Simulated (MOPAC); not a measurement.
**CH5O2Si: excited-state calculation**

System: CH5O2Si, multiplicity 2.
Method: PM6-D3H4X, ROHF, dispersion D3H4X, COSMO solvent chloroform (MOPAC 23.2.5).

The geometry comes from this level: GFN2-xTB.

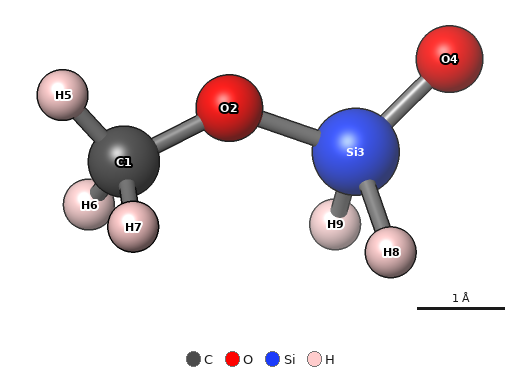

The structure (ball-and-stick view, seen at a tilt; atoms are numbered from 1 in the order of the input).

### Input (ch5o2si.mop)
```
MECI DOUBLET 1SCF C.I.=(30,2) RHF ITRY=59 EPS=4.71 PM6-D3H4X AUX(PRECISION=9) THREADS=1
CH5O2Si charge 0

C      0.079130 +1     1.395550 +1     0.182600 +1
O      0.636410 +1     0.125280 +1     0.208200 +1
Si     0.102800 +1    -1.371520 +1    -0.125080 +1
O      1.100250 +1    -2.512150 +1     0.048540 +1
H      0.843640 +1     2.110560 +1     0.493430 +1
H     -0.262740 +1     1.657170 +1    -0.823720 +1
H     -0.772070 +1     1.467430 +1     0.866860 +1
H     -1.182830 +1    -1.556220 +1     0.626450 +1
H     -0.544580 +1    -1.316090 +1    -1.477280 +1
```

Hardware: 1 thread of AMD EPYC (Zen 3), 192 GiB of memory available, shared host.

Launched with:
```bash
mopac ch5o2si.mop
```

### Output
```
MOPAC v23.2.5
PM6-D3H4X CALCULATION RESULTS

 *  PM6-D3H4   - CORRECT DISPERSION AND HYDROGEN BOND TERMS USING THE D3H4 METHOD
 *  DOUBLET    - SPIN STATE DEFINED AS A DOUBLET
 *  RHF        - RESTRICTED HARTREE-FOCK CALCULATION
 *  C.I.=(N,M) - 2 DOUBLY FILLED LEVELS USED IN A C.I. INVOLVING 30 M.O.'S
 *  EPS=4.71   - USE COSMO IMPLICIT SOLVATION MODEL
 *  1SCF       - DO 1 SCF AND THEN STOP
 *  THREADS=1  - MULTI-THREADING NOT USED
 *  ITRY=      - DO A MAXIMUM OF    59 ITERATIONS FOR SCF
 *  AUX        - OUTPUT AUXILIARY INFORMATION
 *  MECI       - M.E.C.I. WORKING TO BE PRINTED
 *
 *      Maximum size of open space = 29 M.O.s
 *      Size requested: 30
 *

          Maximum size of open space = 29 M.O.s
 *
 *  Errors detected in keywords.  Job stopped here to avoid wasting time.
 *

 *                                                                            *
 *     Error and normal termination messages reported in this calculation     *
 *                                                                            *
 * Maximum size of open space = 29 M.O.s                                      *
 * JOB ENDED NORMALLY                                                         *
 *                                                                            *

 TOTAL JOB TIME:             0.00 SECONDS

 == MOPAC DONE ==
```

### Outcome

```csv
quantity,value
outcome,refused by the program
```

### Diagnosis

Some settings of this run were drawn to be unusual or wrong. The program refused the input: “Maximum size of open space = 29 M.O.s”
